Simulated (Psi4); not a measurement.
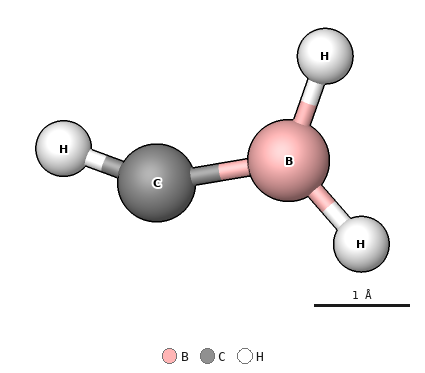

Fig. 1: The structure as given in the input (ball-and-stick view, seen at a tilt).

## CH$_{3}$B: field calculation

CH$_{3}$B, multiplicity 3, computed with wB97M-V/pcseg-0, UKS, in an applied electric field (Psi4 1.11).

The geometry comes from this level: GFN2-xTB.

Input (input.dat):
```
memory 1600 mb

molecule m {
  0 3
  B     -0.66603397    -0.75853607    -0.13485086
  C      0.95911160     1.47313600    -0.26828442
  H     -0.58307500    -2.11318624     1.63805240
  H     -2.08742927    -1.27129435    -1.76003422
  H      2.37742664     2.66989956     0.52511710
  units bohr
  symmetry c1
  no_reorient
  no_com
}

set basis pcseg-0
set reference uks
set scf_type pk
set perturb_h true
set perturb_with dipole
set perturb_dipole [0.0, 0.001, 0.0]

e, wfn = energy('wb97m-v', return_wfn=True)
```

Run as:
```bash
psi4 -i input.dat -o output.dat -n 1
```

Output:
```
Psi4 1.11 release

   => Loading Basis Set <=

    Name: PCSEG-0
    Role: ORBITAL
    Keyword: BASIS

         ---------------------------------------------------------
                                   SCF
                              UKS Reference
                        1 Threads,   1525 MiB Core
         ---------------------------------------------------------

  ==> Geometry <==

    Molecular point group: c1
    Full point group: C1

    Geometry (in Bohr), charge = 0, multiplicity = 3:

       Center              X                  Y                   Z               Mass
    ------------   -----------------  -----------------  -----------------  -----------------
         B           -0.666033970000    -0.758536070000    -0.134850860000    11.009305360000
         C            0.959111600000     1.473136000000    -0.268284420000    12.000000000000
         H           -0.583075000000    -2.113186240000     1.638052400000     1.007825032230
         H           -2.087429270000    -1.271294350000    -1.760034220000     1.007825032230
         H            2.377426640000     2.669899560000     0.525117100000     1.007825032230

  Running in c1 symmetry.

  Rotational constants: A =      6.74620  B =      0.85648  C =      0.76000 [cm^-1]
  Rotational constants: A = 202245.90517  B =  25676.74359  C =  22784.11739 [MHz]
  Nuclear repulsion =   22.753180007056319

  Charge       = 0
  Multiplicity = 3
  Electrons    = 14
  Nalpha       = 8
  Nbeta        = 6

  ==> Algorithm <==

  SCF Algorithm Type is PK.
  DIIS enabled.
  MOM disabled.
  Fractional occupation disabled.
  Guess Type is SAD.
  Energy threshold   = 1.00e-06
  Density threshold  = 1.00e-06
  Integral threshold = 1.00e-12

  ==> Primary Basis <==

  Basis Set: PCSEG-0
    Blend: PCSEG-0
    Number of shells: 16
    Number of basis functions: 24
    Number of Cartesian functions: 24
    Spherical Harmonics?: true
    Max angular momentum: 1

  ==> DFT Potential <==

   => LibXC <=

    Version 7.1.2

   => Composite Functional: WB97M-V <=

    wB97M-V Hyb-GGA Exchange-Correlation Functional

    Deriv               =              1
    GGA                 =           TRUE
    Meta                =           TRUE

    Exchange Hybrid     =           TRUE
    MP2 Hybrid          =          FALSE

   => Exchange-Correlation Functionals <=

    1.0000   wB97M-V exchange-correlation functional

   => Exact (HF) Exchange <=

    0.8500            HF,LR [omega = 0.3000]
    0.1500               HF

   => LibXC Density Thresholds  <==

    XC_HYB_MGGA_XC_WB97M_V:  1.00E-13

   => VV10 Non-Local Parameters <=

    VV10 B              =     6.0000E+00
    VV10 C              =     1.0000E-02

   => Molecular Quadrature <=

    Radial Scheme          =       TREUTLER
    Pruning Scheme         =           NONE
    Nuclear Scheme         =       TREUTLER

    Blocking Scheme        =         OCTREE
    BS radius alpha        =              1
    Pruning alpha          =              1
    Radial Points          =             75
    Spherical Points       =            302
    Total Points           =         108966
    Total Blocks           =            872
    Max Points             =            256
    Max Functions          =             24
    Weights Tolerance      =       1.00E-15

  ==> Integral Setup <==

  Using in-core PK algorithm.
   Calculation information:
      Number of atoms:                   5
      Number of AO shells:              16
      Number of primitives:             27
      Number of atomic orbitals:        24
      Number of basis functions:        24

      Integral cutoff                 1.00e-12
      Number of threads:                 1

  Performing in-core PK
  Using 135450 doubles for integral storage.
  We computed 9315 shell quartets total.
  Whereas there are 9316 unique shell quartets.

  Computing range-separated integrals for PK
  We computed 9315 wK shell quartets total.
  Whereas there are 9316 wK unique shell quartets.

  ==> DiskJK: Disk-Based J/K Matrices <==

    J tasked:                  Yes
    K tasked:                  Yes
    wK tasked:                 Yes
    Omega:               3.000E-01
    Memory [MiB]:              960
    Schwarz Cutoff:          1E-12

  Cached 100.0% of DFT collocation blocks in 0.180 [GiB].

  Perturbing V by 0.001000 mu(y).
  Minimum eigenvalue in the overlap matrix is 1.3645641798E-02.
  Reciprocal condition number of the overlap matrix is 3.2906342051E-03.
    Using symmetric orthogonalization.

  ==> Pre-Iterations <==

  SCF Guess: Superposition of Atomic Densities via on-the-fly atomic UHF (no occupation information).

   -------------------------
    Irrep   Nso     Nmo
   -------------------------
     A         24      24
   -------------------------
    Total      24      24
   -------------------------

  ==> Iterations <==

                        Total Energy        Delta E     RMS |[F,P]|

   @UKS iter SAD:   -63.58621282840597   -6.35862e+01   0.00000e+00
   @UKS iter   1:   -64.36890378511792   -7.82691e-01   8.30557e-03 ADIIS/DIIS
   @UKS iter   2:   -64.39562428084548   -2.67205e-02   3.50287e-03 ADIIS/DIIS
   @UKS iter   3:   -64.40076576307521   -5.14148e-03   8.30155e-04 ADIIS/DIIS
   @UKS iter   4:   -64.40167330686602   -9.07544e-04   3.98391e-04 ADIIS/DIIS
   @UKS iter   5:   -64.40191575775471   -2.42451e-04   1.23163e-04 ADIIS/DIIS
   @UKS iter   6:   -64.40194023861376   -2.44809e-05   2.06552e-05 DIIS
   @UKS iter   7:   -64.40194084852810   -6.09914e-07   3.98341e-06 DIIS
   @UKS iter   8:   -64.40194086803494   -1.95068e-08   6.87545e-07 DIIS
  Energy and wave function converged.

  ==> Post-Iterations <==

   Electrons on quadrature grid:
      Nalpha   =    7.9999993354 ; deviation = -6.646e-07
      Nbeta    =    5.9999973749 ; deviation = -2.625e-06
      Ntotal   =   13.9999967103 ; deviation = -3.290e-06

   @Spin Contamination Metric:   4.037148407E-03
   @S^2 Expected:                2.000000000E+00
   @S^2 Observed:                2.004037148E+00
   @S   Expected:                1.000000000E+00
   @S   Observed:                1.000000000E+00

    Orbital Energies [Eh]
    ---------------------

    Alpha Occupied:

       1A    -10.397282     2A     -6.907739     3A     -0.816343
       4A     -0.629382     5A     -0.510548     6A     -0.477414
       7A     -0.387898     8A     -0.329828

    Alpha Virtual:

       9A      0.074557    10A      0.174838    11A      0.251011
      12A      0.259686    13A      0.295877    14A      0.374539
      15A      0.521213    16A      0.582593    17A      0.591459
      18A      0.739895    19A      0.865491    20A      0.917841
      21A      0.925568    22A      0.934224    23A      0.995789
      24A      1.183186

    Beta Occupied:

       1A    -10.373677     2A     -6.906663     3A     -0.749294
       4A     -0.606539     5A     -0.486868     6A     -0.448886

    Beta Virtual:

       7A     -0.060128     8A      0.019703     9A      0.130932
      10A      0.194426    11A      0.254863    12A      0.260716
      13A      0.312206    14A      0.382504    15A      0.530028
      16A      0.596310    17A      0.607792    18A      0.792620
      19A      0.940528    20A      0.941524    21A      0.942377
      22A      1.003452    23A      1.066088    24A      1.226255

    Final Occupation by Irrep:
              A
    DOCC [     6 ]
    SOCC [     2 ]
    NA   [     8 ]
    NB   [     6 ]

  @UKS Final Energy:   -64.40194086803494

   => Energetics <=

    Nuclear Repulsion Energy =             22.7531800070563186
    One-Electron Energy =                -129.8486035142857418
    Two-Electron Energy =                  49.7915433232860210
    DFT Exchange-Correlation Energy =      -7.1557120606388631
    Empirical Dispersion Energy =           0.0000000000000000
    VV10 Nonlocal Energy =                  0.0576513765473207
    Total Energy =                        -64.4019408680349414

  UHF NO Occupations:
  HONO-2 :    6  A 1.9987415
  HONO-1 :    7  A 1.0000000
  HONO-0 :    8  A 1.0000000
  LUNO+0 :    9  A 0.0012585
  LUNO+1 :   10  A 0.0004672
  LUNO+2 :   11  A 0.0002855
  LUNO+3 :   12  A 0.0000078

Computation Completed

Properties will be evaluated at   0.000000,   0.000000,   0.000000 [a0]

Properties computed using the SCF density matrix

 Multipole Moments:

 ------------------------------------------------------------------------------------
     Multipole            Electronic (a.u.)      Nuclear  (a.u.)        Total (a.u.)
 ------------------------------------------------------------------------------------

 L = 1.  Multiply by 2.5417464519 to convert [e a0] to [Debye]
 Dipole X            :         -1.8258917            2.1314221            0.3055304
 Dipole Y            :         -4.0979509            4.3315546            0.2336038
 Dipole Z            :          2.0656782           -1.8808255            0.1848527
 Magnitude           :                                                    0.4267201

 ------------------------------------------------------------------------------------

	total time  =         34 seconds =       0.57 minutes

    Psi4 run time: 0:00:34.05
```

Summary:

- outcome: converged
- total energy: −64.401941 hartree
- basis functions: 24
- ⟨S²⟩: 2.004
- dipole moment: 1.08 D
- hardware: 1 thread of AMD EPYC (Zen 3), 16 GiB of memory available, shared host
- wall time: 35 s
- peak memory: 0.39 GiB
